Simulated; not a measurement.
# Simulated STM of Fe(100)-c(2x2)-Co surface alloy, part 2 of 3

Wanted: filled- and empty-state images of Fe(100)-c(2x2)-Co surface alloy.

Plane-wave DFT, PBE-D3(BJ), built-in PAW (the session's first sound run).

So far, work function, upper face (eV): step 2 (relaxation) 3.95.

## 3. Images and spectra

This step: plane-wave DFT, PBE-D3(BJ), built-in PAW; Tersoff-Hamann images.

In the Tersoff-Hamann model the current follows the density of the states between the Fermi level and the bias, at the tip's place. That density is a faint tail, so the mesh is dense, empty bands are added and converged tightly, and narrow windows give the spectrum.

The input, input.yaml:

```yaml
crystal:
  lattice:
    - [4.058792924, 0.0, 0.0]
    - [0.0, 4.058792924, 0.0]
    - [0.0, 0.0, 23.04]
  atoms:
    - { symbol: Fe, position: [0.0, 0.0, 0.3689236111], spin: 2.5 }
    - { symbol: Fe, position: [0.5, 0.5, 0.3689236111], spin: 2.5 }
    - { symbol: Fe, position: [0.0, 0.5, 0.4312065972], spin: 2.5 }
    - { symbol: Fe, position: [0.5, 0.0, 0.4312065972], spin: 2.5 }
    - { symbol: Fe, position: [0.0, 0.0, 0.4950493773], spin: 2.5 }
    - { symbol: Fe, position: [0.5, 0.5, 0.4944836051], spin: 2.5 }
    - { symbol: Fe, position: [0.0, 0.5, 0.5568841908], spin: 2.5 }
    - { symbol: Fe, position: [0.5, 0.0, 0.5568841908], spin: 2.5 }
    - { symbol: Fe, position: [0.0, 0.0, 0.6167696233], spin: 2.5 }
    - { symbol: Co, position: [0.5, 0.5, 0.6133715436], spin: 2.0 }
magnetization:
  spin_polarized: true
kpoints:
  mp_grid: { grid: [16, 16, 1] }
hamiltonian:
  xc: pbe
  dispersion: d3bj
scf:
  occupations: { method: fermi_dirac, width: 0.05 }
  convergence: { dr2_threshold: 1.0e-09 }
  n_extra_bands: 22
efield:
  axis: 3
  dipole_correction: true
  ramp_position: 0.97
  ramp_width: 0.06
output:
  band_densities:
    - { e_range: [-0.3, 0] }
    - { e_range: [-1.0, 0] }
    - { e_range: [-2.0, 0] }
    - { e_range: [0, 0.3] }
    - { e_range: [0, 1.0] }
    - { e_range: [0, 2.0] }
    - { e_range: [-2.0, -1.8] }
    - { e_range: [-1.8, -1.6] }
    - { e_range: [-1.6, -1.4] }
    - { e_range: [-1.4, -1.2] }
    - { e_range: [-1.2, -1.0] }
    - { e_range: [-1.0, -0.8] }
    - { e_range: [-0.8, -0.6] }
    - { e_range: [-0.6, -0.4] }
    - { e_range: [-0.4, -0.2] }
    - { e_range: [-0.2, 0.0] }
    - { e_range: [0.0, 0.2] }
    - { e_range: [0.2, 0.4] }
    - { e_range: [0.4, 0.6] }
    - { e_range: [0.6, 0.8] }
    - { e_range: [0.8, 1.0] }
    - { e_range: [1.0, 1.2] }
    - { e_range: [1.2, 1.4] }
    - { e_range: [1.4, 1.6] }
    - { e_range: [1.6, 1.8] }
    - { e_range: [1.8, 2.0] }
  band_residual_tolerance: 0.0001
  dos: { projected: true, e_range: [-5, 4] }
  write_potential: true
  write_density: true
  volumetric_format: npy
```

Started as:

```sh
dft run input.yaml --threads 4 --pin off --max-ram 6144MiB --backend cpu --events-out ev --progress --plain --runs-dir out
```

Numbers of over 12 decimals in the logs are rounded to 6 here.

What it wrote:

```text
Warning: the band count 103 (scf.n_extra_bands) hosts the net moment |M| = 24.5000 μB (N_el = 161) but caps the reachable moment at 2·n_bands − N_el = 45.0000 μB, below the 112 bands that the automatic rule leaves for it — a moment growing past the seed, or the majority channel's smearing tail, pins there with fewer empty majority states than that count leaves; raise or omit scf.n_extra_bands unless the cap is intended
[...]
Crystal: 10 atoms, lattice volume = 379.556 Å³
Basis set: ecut = 420 eV, 7453 PW (Γ)
Bands: 103, of which v1, the nominal top of the filled ones, is band 81 counted from 1 (80 counted from 0)
Symmetry: 8 space group operations
k-points: 45 of 256
[...]
Starting moments: Σ|m| = 24.5 μB on 10 of 10 sites
[...]
SCF iter   1: F=—  HF=-45446.524125 eV  |F-HF|=—  |Δ(HF+E_count)|=         —  Δρ=5.56e-2 (↑3.01e-2 ↓5.56e-2)  dr2=2.70e1  dr2_m=5.54e0  M=26.043 μB ∫|m|=26.330 μB  β_m=1.00  ethr=3.10e-3  p=0.000 e·Å  D=8.05e-6 V/Å  ΔV_dip=-0.00 eV  dr2_dipole=1.21e-1  V_vac-E_F(+/−)=7.20/7.20 eV  ⟨swp⟩=9.0  Hψ=45210  notcnv=0  defer=36
[...]
SCF iter  17: F=-45448.186324 eV  HF=-45448.186324 eV  |F-HF|=9.60e-10  |Δ(HF+E_count)|=  5.31e-10  Δρ=1.79e-7 (↑5.41e-8 ↓1.79e-7)  dr2=3.04e-10  dr2_m=2.38e-11  M=25.932 μB ∫|m|=27.101 μB  ethr=1.00e-12  p=-0.011 e·Å  D=-5.44e-3 V/Å  ΔV_dip=0.13 eV  dr2_dipole=7.30e-11  V_vac-E_F(+/−)=3.94/3.82 eV  ⟨swp⟩=12.6  Hψ=37750  notcnv=0
[...]
SCF 1 converged in 17 iterations: F = -45448.186324 eV  dr2 = 3.04e-10
[...]
NSCF: frozen V_eff on 45 k-points
efield: sawtooth ramp at fractional position 0.9700 (kept from the solve that this one continues, or follows in the run), width 0.0600; the density the first Hamiltonian is built on has a dipole p = -0.011 e·Å; the dipole correction subtracts the counter field D = -5.44e-3 V/Å, which shifts the + side's vacuum level by +0.13 eV against the − side's; the planar-averaged density in the ramp window peaks in size at 1.9e-5 e/Å³
SCF converged after 17 iterations
Magnetization: 25.9323 μB (93.4662 up, 67.5338 down)
Absolute magnetization: 27.1029 μB (∫|ρ↑−ρ↓|, with the PAW one-centre terms)
[...]
Per-site moments (μB) at R_I (Å): [(2.979351, 1.025266), (2.990476, 1.025266), (2.440739, 1.025266), (2.440739, 1.025266), (2.585176, 1.022813), (2.573792, 1.025912), (2.450318, 0.994482), (2.450318, 0.994482), (2.938336, 1.012281), (1.919742, 0.994482)]
Free energy (F): -45448.186324 eV
[...]
Internal energy: -45448.100364 eV  (E = F + TS)
E sigma→0 (E₀):  -45448.143344 eV
Entropy (-TS):   -0.085960 eV (-8.596 meV/atom)
Fermi energy:    2.971284 eV
Dipole field:    D = -0.005436 V/Å  (p = -0.011401 e·Å, saw-weighted, corrected)
Work function:   Φ+ = 3.9409 eV   Φ− = 3.8157 eV
[...]
--- Band table (eV; the first three rows and the last of 90) ---
  k-point 0 ↑: bands = [... 77 lower, 1.6016, 1.6016, 1.6085, 1.8396, 1.8456, 1.9296, 1.9353, 1.9594, ... 18 higher]
  k-point 1 ↑: bands = [... 77 lower, 1.5584, 1.6091, 1.6821, 1.8320, 1.8388, 1.9000, 1.9282, 1.9516, ... 18 higher]
  k-point 2 ↑: bands = [... 77 lower, 1.5253, 1.6305, 1.7935, 1.8059, 1.8217, 1.8675, 1.9022, 1.9097, ... 18 higher]
  k-point 44 ↓: bands = [... 77 lower, 3.9328, 4.2042, 4.2736, 4.2952, 4.2952, 4.4072, 4.4234, 4.6356, ... 18 higher]
--- Band densities, each state counted as filled ---
  window                                       electrons  max residual (eV)  cut levels
  e_range: [-0.3, 0]                 0.980469 + 2.417969             4.7e-6           0
  e_range: [-1, 0]                   6.964844 + 8.250000             5.5e-6           0
  e_range: [-2, 0]                 22.457031 + 17.503906             5.5e-6           0
  e_range: [0, 0.3]                  0.500000 + 2.746094             4.5e-6           0
  e_range: [0, 1]                    1.828125 + 8.242188             4.9e-6           0
  e_range: [0, 2]                   3.679688 + 22.855469             5.9e-6           0
  e_range: [-2, -1.8]                2.226562 + 0.882812             2.9e-6           0
  e_range: [-1.8, -1.6]              2.593750 + 1.507812             2.8e-6           0
  e_range: [-1.6, -1.4]              2.718750 + 2.089844             2.8e-6           0
  e_range: [-1.4, -1.2]              4.042969 + 2.363281             2.9e-6           0
  e_range: [-1.2, -1]                3.910156 + 2.410156             2.7e-6           0
  e_range: [-1, -0.8]                2.121094 + 2.113281             2.9e-6           0
  e_range: [-0.8, -0.6]              1.773438 + 1.722656             2.8e-6           0
  e_range: [-0.6, -0.4]              1.382812 + 1.398438             4.0e-6           0
  e_range: [-0.4, -0.2]              1.128906 + 1.675781             4.8e-6           0
  e_range: [-0.2, 0]                 0.558594 + 1.339844             4.7e-6           0
  e_range: [0, 0.2]                  0.312500 + 1.835938             4.5e-6           0
  e_range: [0.2, 0.4]                0.414062 + 2.027344             4.6e-6           0
  e_range: [0.4, 0.6]                0.367188 + 1.394531             4.4e-6           0
  e_range: [0.6, 0.8]                0.484375 + 1.609375             4.7e-6           0
  e_range: [0.8, 1]                  0.250000 + 1.375000             4.9e-6           0
  e_range: [1, 1.2]                  0.296875 + 2.382812             4.8e-6           0
  e_range: [1.2, 1.4]                0.429688 + 2.906250             4.7e-6           0
  e_range: [1.4, 1.6]                0.406250 + 2.902344             4.4e-6           0
  e_range: [1.6, 1.8]                0.171875 + 3.281250             4.9e-6           0
  e_range: [1.8, 2]                  0.546875 + 3.140625             5.9e-6           0
```

The job ended after 5.7 min (4 threads of AMD EPYC 7R43, shared host; peak memory 3.7 GiB; 22 min of CPU time).

Numbers from this step:

- energy at zero smearing: -45448.1433 eV
- total moment: 25.93 μB
- work function, upper face: 3.941 eV
- work function, lower face: 3.816 eV
- dipole along the normal: -0.01140 e·Å
- decay constant at -0.3 V: 1.088 Å⁻¹
- decay constant at -1 V: 1.135 Å⁻¹
- decay constant at -2 V: 1.179 Å⁻¹
- decay constant at +0.3 V: 0.9714 Å⁻¹
- decay constant at +1 V: 0.9643 Å⁻¹
- decay constant at +2 V: 0.9463 Å⁻¹
- step between the vacuum levels: 0.1253 eV

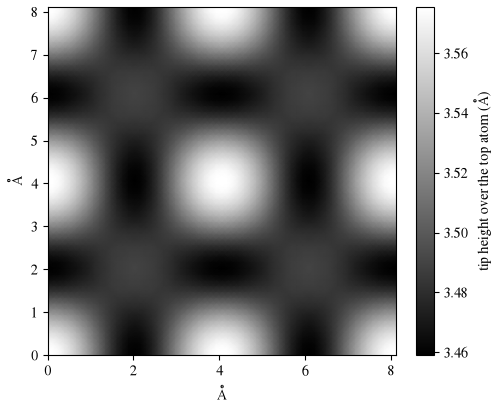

Tip height over the top atom over a1 and a2. Constant current at the density 7.673e-04 e/Å^3, sample bias +2 V. The cell is repeated, with its origin at the lower left corner.

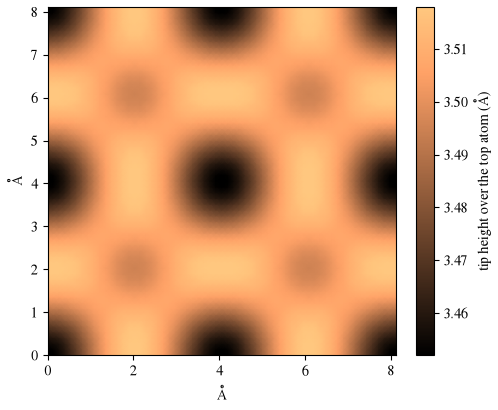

Tip height over the top atom over a1 and a2. Constant current at the density 3.025e-05 e/Å^3, sample bias -0.3 V. The cell is repeated, with its origin at the lower left corner.

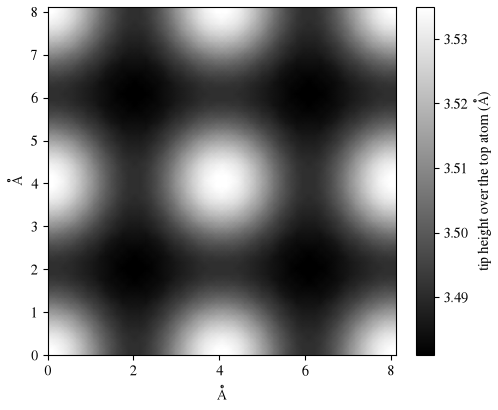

Tip height over the top atom over a1 and a2. Constant current at the density 1.476e-04 e/Å^3, sample bias -2 V. The cell is repeated, with its origin at the lower left corner.

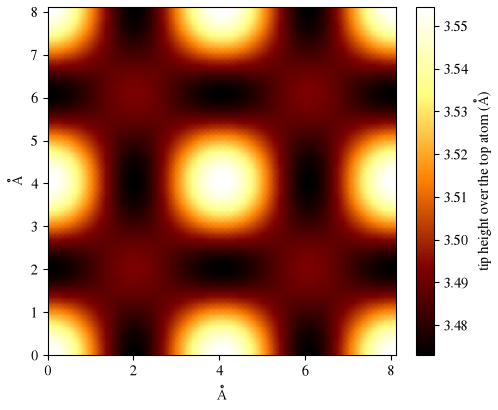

Tip height over the top atom over a1 and a2. Constant current at the density 1.633e-04 e/Å^3, sample bias -2 V, tip polarisation 0.4 along the up spin. The cell is repeated, with its origin at the lower left corner.

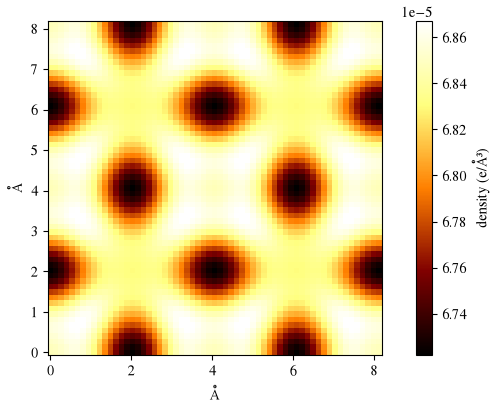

Density over a1 and a2. Constant height 3.5 Å over the top atom, sample bias +0.3 V, tip polarisation 0.4 along the up spin. The cell is repeated, with its origin at the lower left corner.

The local density of states 4 A over the top atom by energy, zero at the Fermi level; values in e/(Å³ eV):

```
energy (eV)  mean over the cell  over Co (atom 10)  over Fe (atom 9)
      -1.90              1.4e-5             1.3e-5            1.6e-5
      -1.70              3.3e-5             3.2e-5            3.8e-5
      -1.50              2.4e-5             2.3e-5            3.0e-5
      -1.30              9.6e-6             1.0e-5            1.0e-5
      -1.10              1.6e-5             1.5e-5            1.6e-5
      -0.90              1.9e-5             1.8e-5            2.0e-5
      -0.70              2.7e-5             2.4e-5            2.9e-5
      -0.50              1.8e-5             1.6e-5            1.8e-5
      -0.30              4.0e-5             3.9e-5            3.6e-5
      -0.10              2.9e-5             2.8e-5            2.9e-5
       0.10              6.9e-5             6.8e-5            6.7e-5
       0.30              1.7e-4             1.8e-4            1.7e-4
       0.50              1.7e-4             1.9e-4            1.6e-4
       0.70              2.1e-4             2.6e-4            1.7e-4
       0.90              8.4e-5             8.5e-5            9.0e-5
       1.10              2.3e-4             1.8e-4            3.1e-4
       1.30              1.2e-4             9.0e-5            1.6e-4
       1.50              1.7e-4             1.5e-4            2.3e-4
       1.70              5.9e-5             4.4e-5            8.0e-5
       1.90              2.2e-4             2.1e-4            2.5e-4
```

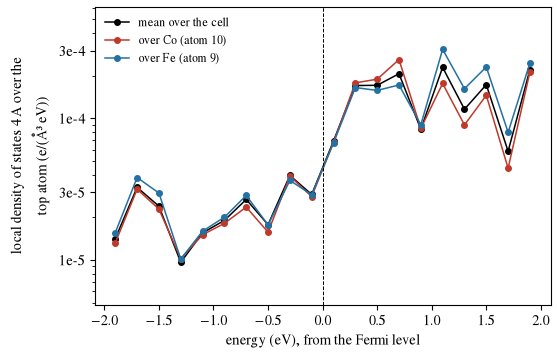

Local density of states 4 A over the top atom, plotted against energy.

Spin polarisation of the vacuum states at 4 A against energy, zero at the Fermi level:

```
energy (eV)  mean over the cell  over Co (atom 10)  over Fe (atom 9)
      -1.90               0.877              0.919             0.876
      -1.70               0.919              0.948             0.946
      -1.50               0.830              0.903             0.897
      -1.30               0.566              0.686             0.689
      -1.10               0.685              0.736             0.745
      -0.90               0.432              0.490             0.493
      -0.70             -0.0493             0.0800           -0.0250
      -0.50              -0.521             -0.494            -0.487
      -0.30              -0.382             -0.406            -0.264
      -0.10              -0.222             -0.213            -0.129
       0.10              -0.810             -0.828            -0.773
       0.30             -0.0741             -0.126            0.0154
       0.50              -0.303             -0.388            -0.202
       0.70              -0.150             -0.347             0.109
       0.90              -0.120             -0.213           -0.0663
       1.10              -0.268            -0.0477            -0.423
       1.30              -0.190            -0.0439            -0.317
       1.50               0.409              0.613             0.188
       1.70              -0.693             -0.560            -0.784
       1.90               0.206              0.184             0.263
```

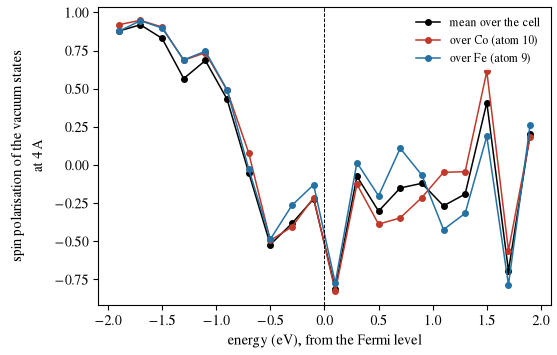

Spin polarisation of the vacuum states at 4 A, plotted against energy.

States from 0 to 2 eV. The planar mean of the window's density by height over the top atom:

```
height over the top atom (Å)  planar mean of the window's density (e/Å³)
                        1.50                                      0.0250
                        1.75                                      0.0168
                        2.00                                      0.0111
                        2.25                                     0.00724
                        2.50                                     0.00468
                        2.75                                     0.00301
                        3.00                                     0.00192
                        3.25                                     0.00122
                        3.50                                      7.7e-4
                        3.75                                      4.8e-4
                        4.00                                      3.0e-4
                        4.25                                      1.9e-4
                        4.50                                      1.2e-4
                        4.75                                      7.1e-5
                        5.00                                      4.4e-5
                        5.25                                      2.7e-5
                        5.50                                      1.6e-5
                        5.75                                      1.0e-5
                        6.00                                      6.2e-6
                        6.25                                      3.8e-6
                        6.50                                      2.4e-6
                        6.75                                      1.5e-6
                        7.00                                      9.0e-7
```

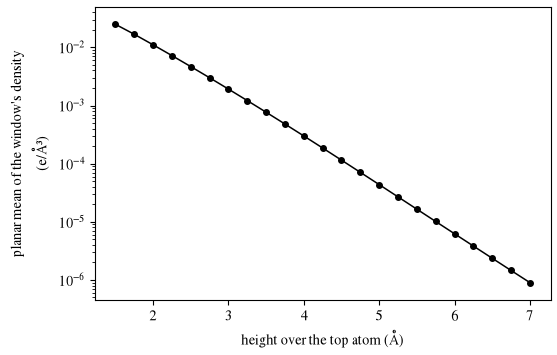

Planar mean of the window's density, plotted against height over the top atom.

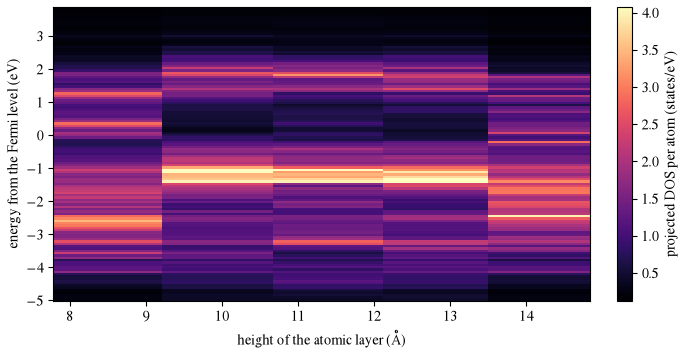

Projected DOS per atom over height of the atomic layer and energy from the Fermi level. Layers: Fe2 Fe2 Fe2 Fe2 FeCo from below.

Site moment by atom:

```
atom  site moment (μB)
 Fe1              2.98
 Fe2              2.99
 Fe3              2.44
 Fe4              2.44
 Fe5              2.59
 Fe6              2.57
 Fe7              2.45
 Fe8              2.45
 Fe9              2.94
Co10              1.92
```

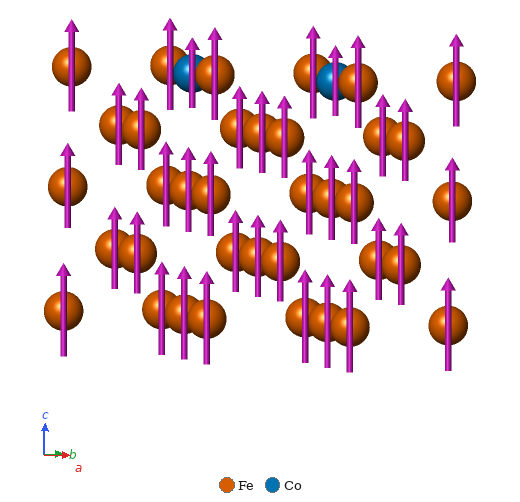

Site moment as arrows, the longest 2.99 μB. Up and down stand for the sign. Arrows give size and sign along the axis of quantisation, drawn up and down the page. 2×1×1 cells are drawn. Some periodic images of atoms are drawn too.

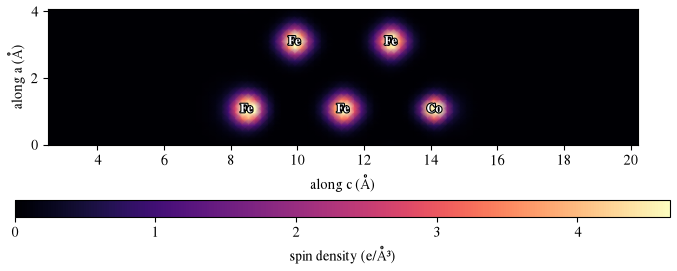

Spin density in the ca plane at fractional y = 0.500, with atoms of Fe and Co within 0.2 Å of it. The map starts off the cell's origin, so that atoms lie inside it. The far vacuum is left out of the map.

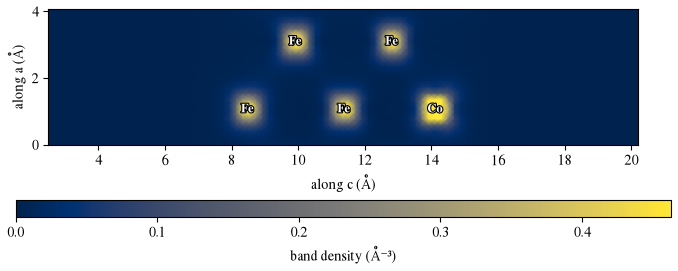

Band density in the ca plane at fractional y = 0.500, with atoms of Fe and Co within 0.2 Å of it. The map starts off the cell's origin, so that atoms lie inside it. The far vacuum is left out of the map.

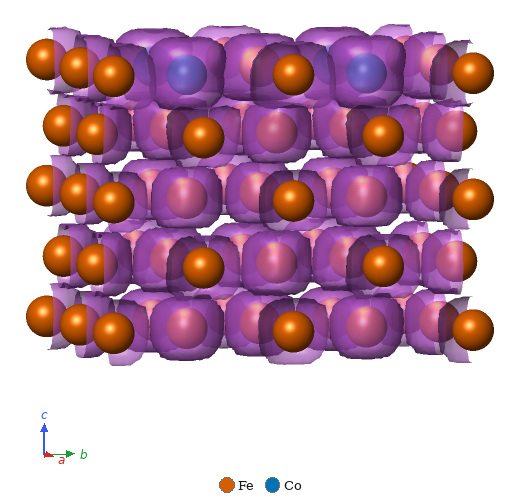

Surface of band density = 0.027 Å⁻³, which holds about 70 % of the integral of its size. 2×2×1 cells are drawn.

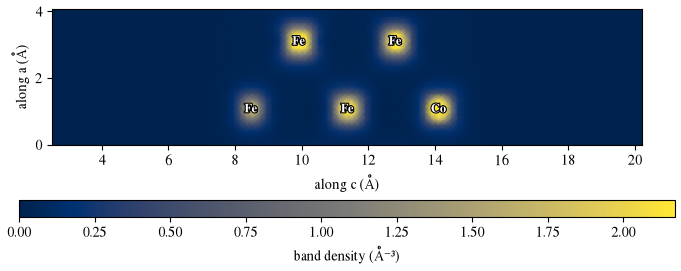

Band density in the ca plane at fractional y = 0.500, with atoms of Fe and Co within 0.2 Å of it. The map starts off the cell's origin, so that atoms lie inside it. The far vacuum is left out of the map.

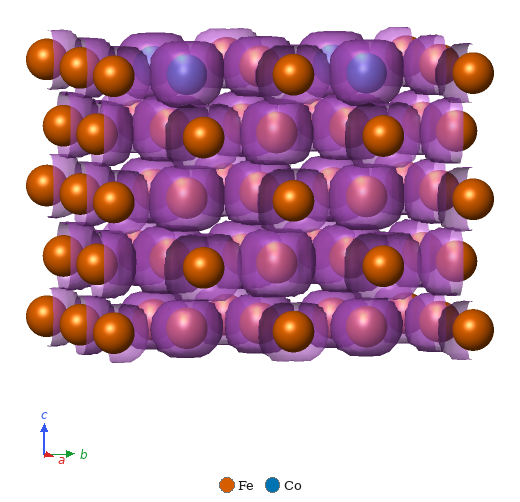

Surface of band density = 0.12 Å⁻³, which holds about 70 % of the integral of its size. 2×2×1 cells are drawn.

By hand: a state at energy E under a flat barrier decays with κ = 0.512 √(barrier in eV) Å⁻¹. For the window at +0.3 V the mean barrier is 3.94 − (+0.15) = 3.79 eV, so κ = 1.00 Å⁻¹ for states at the zone centre; the fit gives 0.97 Å⁻¹. It is smaller, as where the barrier has not reached its full height so near the surface.

Over the biases and setpoints the corrugation runs from 0.024 to 0.12 Å.

(Continued in part 3 of 3.)

[Logs are printed without paths, hosts, clocks, repeated set-up lines and the standing remarks that a program may print on its own settings, such as how far it seeks lower states.]

[Hosts, paths, dates, database ids (printed as entryN), source tags and the programs' standing remarks are cut or masked in the printed files.]
